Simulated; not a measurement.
# Y2Cl3F at fixed geometry

Aim: for Y2Cl3F, a known structure type filled with other elements, at an estimated volume, find its forces and stress, its levels, and how its atoms share the electrons. The atoms and the cell stay fixed.

Method: DFT, r2SCAN, no spin polarisation, plane waves, PAW.

**1. Geometry**

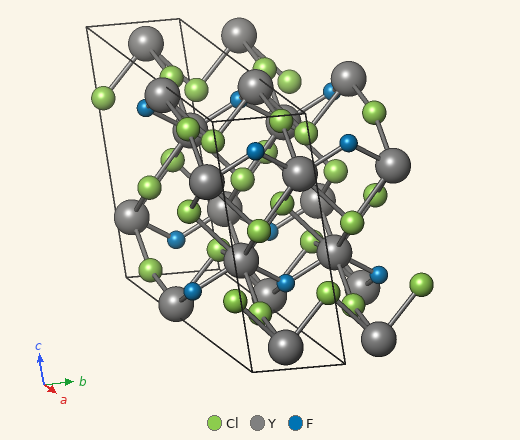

The cell, seen slightly off an axis (chlorine green, yttrium grey, fluorine blue). 1×2×1 cells are drawn. The cell drawn here is the conventional one, which holds 2 of the cells typed in the input.

Symmetry: C2/m, No. 12, monoclinic system. Conventional cell: a = 15.512 Å, b = 3.923 Å, c = 10.338 Å, α = 90.00°, β = 118.38°, γ = 90.00°. Cl (site symmetry m) has 4 Y at 2.82 to 3.21 Å as nearest neighbours. Cl (site symmetry m) has 3 Y at 2.78 to 2.81 Å as nearest neighbours. Around Cl (site symmetry m) lie 3 Y at 2.82 to 2.89 Å. Around Y (site symmetry m) lie 2 F at 2.30 Å and 5 Cl at 2.78 to 2.89 Å. Around F (site symmetry m) lie 4 Y at 2.28 to 2.30 Å. Y (site symmetry m) is surrounded by 2 F at 2.28 Å and 5 Cl at 2.81 to 3.21 Å.

Structure file:

```xyz
12
Lattice="0.0000 3.9227 0.0000 7.7559 -1.9614 0.0000 -2.8418 1.9614 -9.0960" Properties=species:S:1:pos:R:3 pbc="T T T"
Cl    4.7660    1.9614   -1.0551
Cl    0.1481    1.9614   -8.0408
Cl    2.8233    3.9227   -6.6873
Cl    2.0908    0.0000   -2.4086
Cl    4.8942    1.9614   -4.4279
Cl    0.0198    1.9614   -4.6680
Y     5.5878    0.0000   -6.4402
Y    -0.6738    3.9227   -2.6557
F     5.3341    1.9614   -7.6051
F    -0.4200    1.9614   -1.4908
Y     3.3016    1.9614   -8.6432
Y     1.6125    1.9614   -0.4528
```

The run starts from a saved solution of this cell (checkpoint.read), perhaps found on another mesh.

**2. The calculation**

The input, input.yaml:

```yaml
crystal:
  lattice:
    - [0.0, 3.922743, 0.0]
    - [7.755904, -1.961371, 0.0]
    - [-2.841843, 1.961371, -9.095958]
  atoms:
    - { symbol: Cl, position: [0.7705, 0.657, 0.116] }
    - { symbol: Cl, position: [0.2295, 0.343, 0.884] }
    - { symbol: Cl, position: [0.9491, 0.6334, 0.7352] }
    - { symbol: Cl, position: [0.0509, 0.3666, 0.2648] }
    - { symbol: Cl, position: [0.6613, 0.8094, 0.4868] }
    - { symbol: Cl, position: [0.3387, 0.1906, 0.5132] }
    - { symbol: "Y", position: [0.13593, 0.97989, 0.70803] }
    - { symbol: "Y", position: [0.86407, 0.02011, 0.29197] }
    - { symbol: F, position: [0.579, 0.9941, 0.8361] }
    - { symbol: F, position: [0.421, 0.0059, 0.1639] }
    - { symbol: "Y", position: [0.41182, 0.77386, 0.95022] }
    - { symbol: "Y", position: [0.58818, 0.22614, 0.04978] }
  symmetry: { tolerance: 0.0003 }
kpoints:
  mp_grid: { grid: [5, 5, 5], shift: [0, 0, 0] }
  band_path:
    path:
      - [0.0, 0.0, 0.0]
      - [0.54130879, -0.2706544, 0.2706544]
      - [0.45869121, -0.7293456, 0.7293456]
      - [0.0, -0.5, 0.5]
      - [0.0, 0.0, 0.0]
      - [0.0, -0.5, 0.0]
      - [0.48815109, -0.74407554, 0.24407554]
      - [0.51184891, -0.25592446, -0.24407554]
      - [0.0, 0.0, -0.5]
      - [0.0, 0.0, 0.0]
      - [0.5, -0.5, 0.0]
    npoints: 6
magnetization:
  spin_polarized: false
scf:
  occupations: { method: fermi_dirac, width: 0.0932 }
  lower_state_search: "off"
  max_iter: 200
hamiltonian:
  pseudopotentials: { kind: paw }
  xc: r2scan
basis:
  ecutwfc: 500
  fft_grid_basis: typed
output:
  forces: true
  stress: true
  eigenvalues: true
  populations: true
  elf: true
  write_potential: true
  volumetric_format: npy
  dos:
    e_range: [-12, 8]
    de: 0.05
    projected: { site_lists: { Cl: [Cl], F: [F], "Y": ["Y"] } }
checkpoint:
  read: saved_state
```

The log of the run, cut to the lines that bear on the results:

```text
Warning: RAYON_NUM_THREADS=1 ignored (pool sized by the plan → 1); use --threads N
[...]
Pseudopotentials: kind: paw
Pseudopotential: Cl, paw, valence charge 7, recommended cutoff 500 eV (meta_gga), Cl.paw
Pseudopotential: Y, paw, valence charge 11, recommended cutoff 500 eV (meta_gga), Y.paw
Pseudopotential: F, paw, valence charge 7, recommended cutoff 500 eV (meta_gga), F.paw
Functional definition: r2SCAN
[...]
Crystal: 12 atoms, lattice volume = 276.739 Å³
Basis set: ecut = 500 eV, 7055 PW (Γ), exchange–correlation on 120×240×288 points (64 copies of the dense FFT grid, shifted against one another)
Bands: 62, of which v1, the nominal top of the filled ones, is band 50 counted from 1 (49 counted from 0)
Symmetry: 4 space group operations
Space group: C2/m (ITA 12), of the structure as read, at distance tolerance 2.0e-3 Å
k-points: 39 of 125
[...]
SCF iter   1: F=-23584.388775 eV  HF=-23584.385205 eV  |F-HF|=3.57e-3  |Δ(HF+E_count)|=         —  Δρ=8.22e-4  dr2=2.95e-3  dr2_τ=8.09e-4  ethr=3.59e-6  ⟨swp⟩=3.1  Hψ=15177  notcnv=0
[...]
SCF iter   6: F=-23584.391540 eV  HF=-23584.391540 eV  |F-HF|=2.44e-10  |Δ(HF+E_count)|=   5.77e-9  Δρ=1.76e-6  dr2=1.29e-8  dr2_τ=8.15e-10  ethr=1.00e-10  ⟨swp⟩=9.1  Hψ=15260  notcnv=0
[...]
NSCF: frozen V_eff on 61 k-points
SCF converged after 6 iterations
Free energy (F): -23584.391540 eV
[...]
E sigma→0 (E₀):  -23584.272416 eV
Entropy (-TS):   -0.238248 eV (-19.854 meV/atom)
Fermi energy:    9.333188 eV
[...]
--- Forces (eV/Å), atoms counted from 1 ---
  atom   1  Cl     0.26422233     0.00000001     0.05255368
  atom   2  Cl    -0.26422233    -0.00000001    -0.05255368
  atom   3  Cl     0.34805406     0.00000001    -0.19068333
  atom   4  Cl    -0.34805406    -0.00000001     0.19068333
  atom   5  Cl     0.24645829    -0.00000000    -0.65374917
  atom   6  Cl    -0.24645829     0.00000000     0.65374917
  atom   7  Y     -0.00832070     0.00000002     1.09740428
  atom   8  Y      0.00832070    -0.00000002    -1.09740428
[...]
--- Stress (GPa, compression-positive) ---
       -0.026656       0.000000       1.120286
        0.000000      -1.313693       0.000000
        1.120286       0.000000      -0.054740
  P = ⅓ Tr σ = -0.4650 GPa (-4.650 kbar)
--- Band table (eV; the first three rows and the last of 39) ---
[...]
--- Löwdin populations: 12 sites ---
  site symbol       q [e]
     0     Cl      7.2813
     1     Cl      7.2813
     2     Cl      7.2859
     3     Cl      7.2859
     4     Cl      7.3364
     5     Cl      7.3364
     6      Y     10.1901
     7      Y     10.1901
     8      F      7.3994
     9      F      7.3994
    10      Y     10.2906
    11      Y     10.2906
  spilling = 0.004326 (of n_electrons = 100.000000)
```

It took 1.8 min on 1 thread of an x86-64 CPU, shared host; peak memory 1.5 GiB.

**3. Forces and stress**

The largest forces, with each atom's nearest neighbour:

```csv
atom,force (eV/Å),nearest,distance (Å),direction
Y7,1.097,F9,2.30,(others are as near)
Y8,1.097,F10,2.30,(others are as near)
Y11,0.992,F10,2.28,(others are as near)
Y12,0.992,F9,2.28,(others are as near)
F9,0.859,Y12,2.28,(others are as near)
F10,0.859,Y11,2.28,(others are as near)
Cl5,0.699,Y8,2.82,across
Cl6,0.699,Y7,2.82,across
```

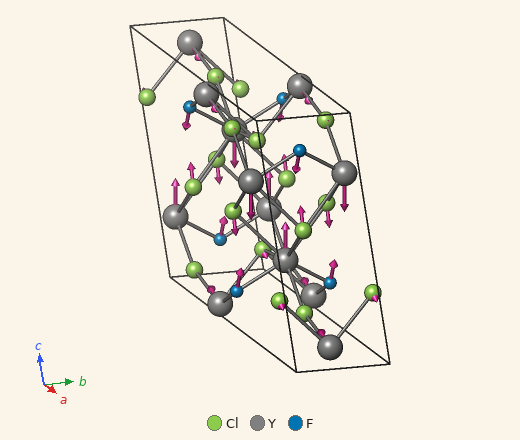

Forces as arrows; the longest is 1.10 eV/Å.

Principal stresses (compression positive): -1.31, -1.16, 1.08 GPa; their mean, the pressure, is -0.47 GPa.

**4. The band path (bands.tsv)**

From bands.tsv, levels at the corners of the path, in eV from the Fermi level:

| point | band 49 | band 50 | band 51 | band 52 | band 53 | band 54 |
| --- | --- | --- | --- | --- | --- | --- |
| Γ | -1.77 | -0.10 | 0.14 | 0.25 | 0.44 | 0.45 |
| C | -1.82 | -0.02 | -0.01 | 0.15 | 0.58 | 0.75 |
| C2 | -1.82 | -0.02 | -0.01 | 0.15 | 0.58 | 0.75 |
| Y2 | -1.75 | -0.04 | 0.18 | 0.31 | 0.35 | 0.69 |
| Γ | -1.77 | -0.10 | 0.14 | 0.25 | 0.44 | 0.45 |
| M2 | -1.67 | -0.07 | 0.10 | 0.20 | 0.49 | 0.54 |
| D | -1.83 | -0.01 | 0.05 | 0.27 | 0.41 | 0.78 |
| D2 | -1.83 | -0.01 | 0.05 | 0.27 | 0.41 | 0.78 |
| A | -1.70 | -0.09 | 0.29 | 0.32 | 0.50 | 0.62 |
| Γ | -1.77 | -0.10 | 0.14 | 0.25 | 0.44 | 0.45 |
| L2 | -1.82 | -0.02 | 0.00 | 0.26 | 0.57 | 0.83 |

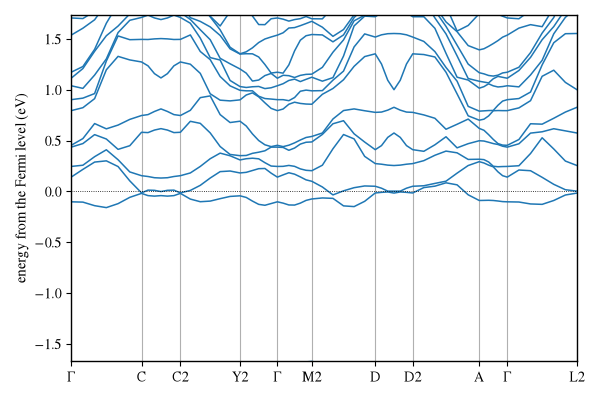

Bands along the path (those far from the Fermi level are not drawn).

**5. Total and projected density of states**

Counts of states in windows (eV from the Fermi level; tetrahedra), total and projected:

```csv
from,to,total,Cl p,Y d
-8.0,-7.0,10.99,9.45,0.93
-7.0,-6.0,17.70,15.97,1.15
-6.0,-5.0,4.98,4.72,0.19
-5.0,-4.0,0.00,0.00,0.00
-4.0,-3.0,0.00,0.00,0.00
-3.0,-2.0,0.00,0.00,0.00
-2.0,-1.0,2.00,0.16,1.45
-1.0,0.0,1.87,0.08,1.59
0.0,1.0,9.03,0.48,7.59
```

The bands computed are complete only to about 1.7 eV above the Fermi level.

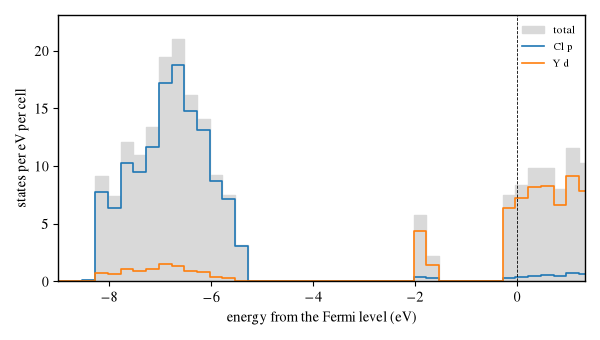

Total and projected density of states, in bins of 0.25 eV.

**6. Atomic charges**

By element, from the tables in the log (a charge is positive for electrons lost):

```
element  atoms  Löwdin charge (e)
     Cl      6     -0.34 to -0.28
      Y      4     +0.71 to +0.81
      F      2              -0.40
```

The Löwdin projection spills 0.4 % of the electrons and depends on the orbitals chosen; where it disagrees with Bader's partition, neither is an observable.

**7. Fields in real space**

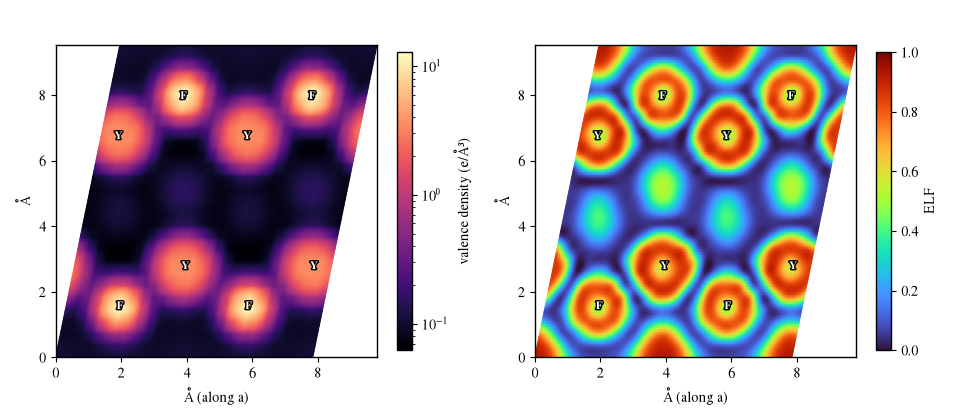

Valence density (left, log scale) and ELF (right) in the plane spanned by a and c at height 0.994 along b (axes of the input's cell); atoms within 0.2 Å are lettered, 2×1 cells. Inside the augmentation spheres the fields are the smooth ones.

Scans along the contacts give these minima of the density:

```
contact  length (Å)  minimum at (fraction)  density (e/Å³)   ELF
 F9–Y12       2.280                   0.47           0.337  0.08
 Cl3–Y7       2.776                   0.53           0.232  0.12
 Cl5–F9       3.208                   0.55           0.077  0.04
```

**8. What came out**

| quantity | value |
| --- | --- |
| largest force | 1.097 eV/Å on Y |
| pressure | -0.5 GPa |
| character | metal |
| density of states, mean within 0.25 eV of the Fermi level | 7.9 per eV per cell |

The cell is metallic; within 0.25 eV of the Fermi level the density of states averages 7.9 per eV per cell, mostly Y d (84 %). At -0.5 GPa the volume is near equilibrium, and unequal principal stresses would change its shape. With forces up to 1.10 eV/Å (on Y), a relaxation would move the atoms.

Keep in mind: the k mesh is coarse if the cell is a metal.
